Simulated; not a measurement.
# C₂H₃AlO (SMILES C=[C]1[O][AlH]1): what the fields show

Input file:

```
crystal:
  periodic: [false, false, false]
  atoms:
    - {symbol: C, position_ang: [-0.566938, 0.915987, 0.957177]}
    - {symbol: C, position_ang: [-0.051791, 0.078408, 0.075463]}
    - {symbol: O, position_ang: [1.080965, -0.758255, 0.246907]}
    - {symbol: Al, position_ang: [0.445419, -0.999128, -1.340502]}
    - {symbol: H, position_ang: [-0.129771, 1.031914, 1.944780]}
    - {symbol: H, position_ang: [-1.439574, 1.502395, 0.702928]}
    - {symbol: H, position_ang: [0.722890, -1.839420, -2.632452]}
basis:
  gaussian: {orbitals: def2-TZVPP}
hamiltonian: {xc: pbe0, dispersion: d4}
output: {orbitals: {seedname: orbitals}}
```

Command:

```sh
dft run in.yaml --threads 2 --pin off --events-out ev --progress --plain --max-ram 4352MiB
```

Geometry: PBE0-D4/def2-TZVP.

All numbers below come from an electronic-structure code, RKS PBE0-D4/def2-TZVPP.

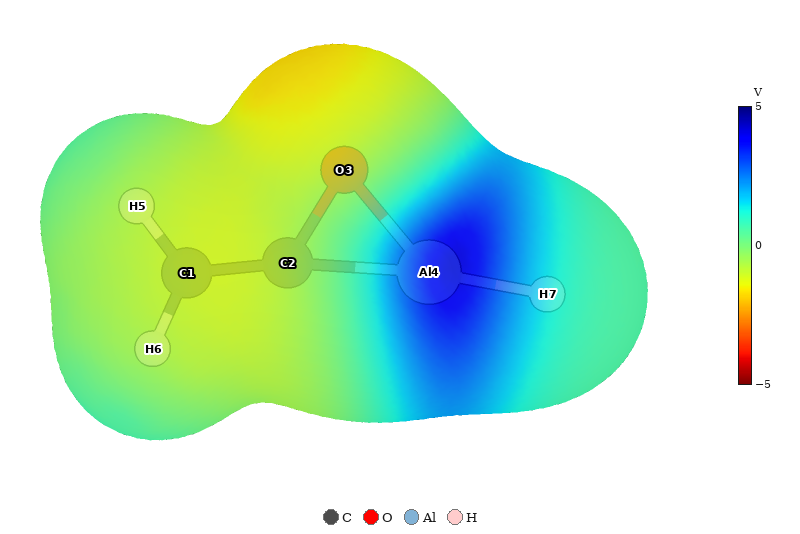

Figure 1. The molecular electrostatic potential painted on the density surface at 0.002 e/bohr³, seen across its widest extent; red is negative and blue positive.

### Where is the surface potential most negative and most positive?

The most negative region (about −1.7 V, or −39 kcal/mol for a unit charge) lies over O3, the most positive (about +4.0 V, or +92 kcal/mol for a unit charge) over Al4. O3 is a likely acceptor of a hydrogen bond.

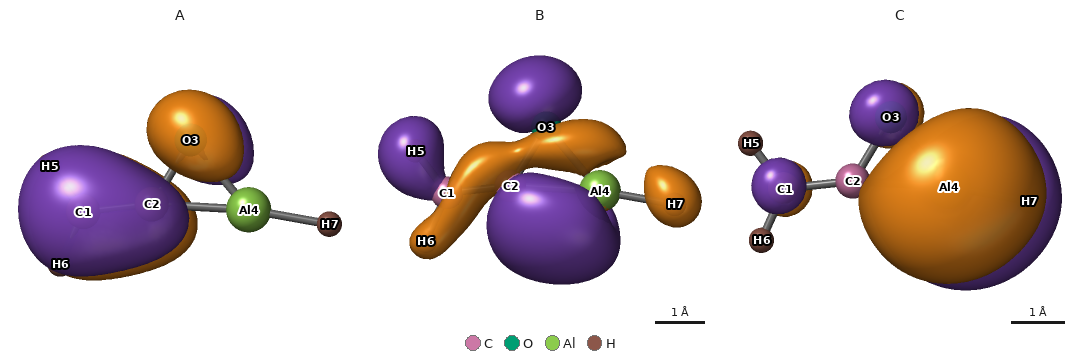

Figure 2. Three frontier orbitals at ±0.08 Å⁻³ᐟ² (orange and purple are the two phases), in no order.

### Which picture is the HOMO−1, the HOMO and the LUMO?

B is the HOMO−1 (−7.05 eV). By Hirshfeld shares it lies mainly on C2 (about 30 %), O3 (about 30 %), Al4 (about 25 %) and C1 (about 5 %); it is symmetric in the molecular plane (an in-plane orbital: σ, lone-pair or in-plane π type). A is the HOMO (−6.40 eV). It lies mainly on C1 (about 40 %), C2 (about 25 %) and O3 (about 25 %); it changes sign across the molecular plane (π type); π-bonding across C1–C2; π-antibonding (a node) across C2–O3. C is the LUMO (−1.48 eV). By Hirshfeld shares it lies mainly on Al4 (about 75 %), H7 (about 5 %) and O3 (about 5 %); it changes sign across the molecular plane (π type).

### What is the HOMO–LUMO gap?

4.92 eV between the orbital energies.

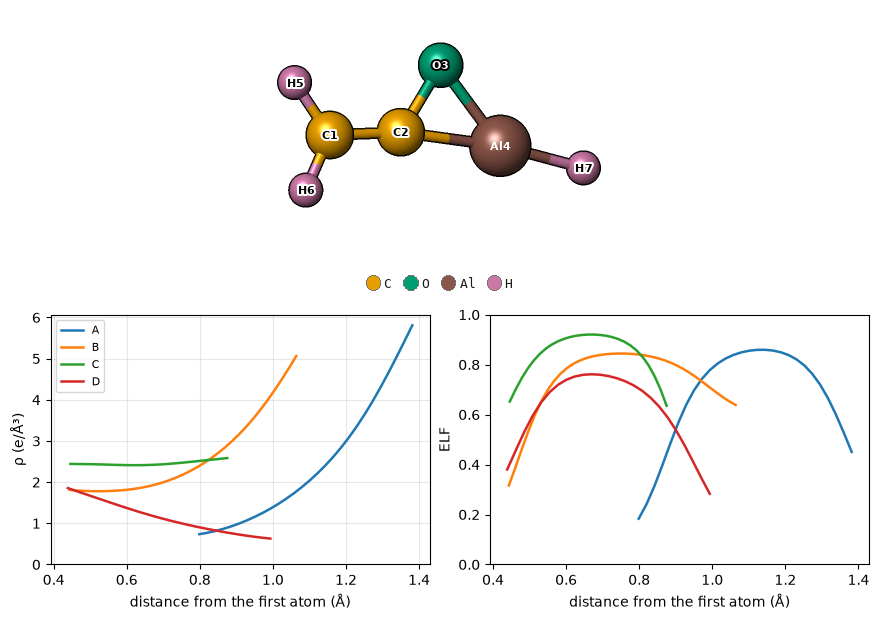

Figure 3. Total electron density and ELF along straight lines between neighbouring atoms. The curves leave out the atomic cores. The structure is drawn too.

### Which curve belongs to which contact (Al–O, C–Al, C–C and C–O)? The first atom named is at distance zero.

Curve A: Al–O (1.73 Å): the density is about 0.86 e/Å³ at the midpoint; the ELF peaks at about 0.85 in the valence shell of O, 0.6 Å from its nucleus, and is about 0.40 at the midpoint. Curve B: C–O (1.42 Å): ρ at the midpoint is about 2 e/Å³, with its minimum of 1.8 e/Å³ about 0.5 Å from C; the ELF peaks at about 0.85 between the atoms (a shared but strongly polarised pair). Curve C: C–C (1.32 Å): ρ is about 2.4 e/Å³ halfway; the ELF peaks at about 0.90 between the atoms: a multiple bond. Curve D: C–Al (1.85 Å): ρ at the midpoint is about 0.71 e/Å³; the ELF peaks at about 0.75 in the valence shell of C, 0.7 Å from its nucleus, and is about 0.50 at the midpoint.

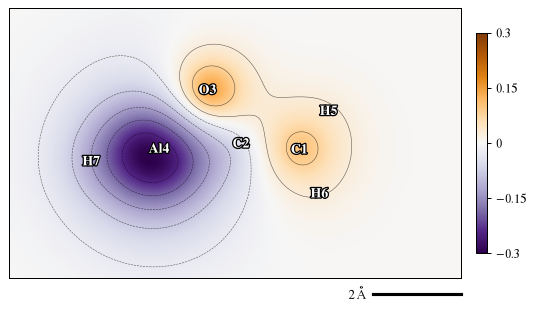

Figure 4. One frontier orbital on a plane 0.8 Å above the molecular plane (values in Å⁻³ᐟ²; the overall sign is arbitrary).

### Which orbital is it: HOMO or LUMO?

The LUMO, at −1.48 eV. Its weight (Hirshfeld) is mainly on Al4 (about 75 %), H7 (about 5 %) and O3 (about 5 %); it changes sign across the molecular plane (π type).

Run time: the PBE0-D4/def2-TZVPP single point behind this (7 atoms in its input) took 1.9 s of wall time on 2 threads of Arm Neoverse V2. The host was shared with other jobs. The program was a development build.
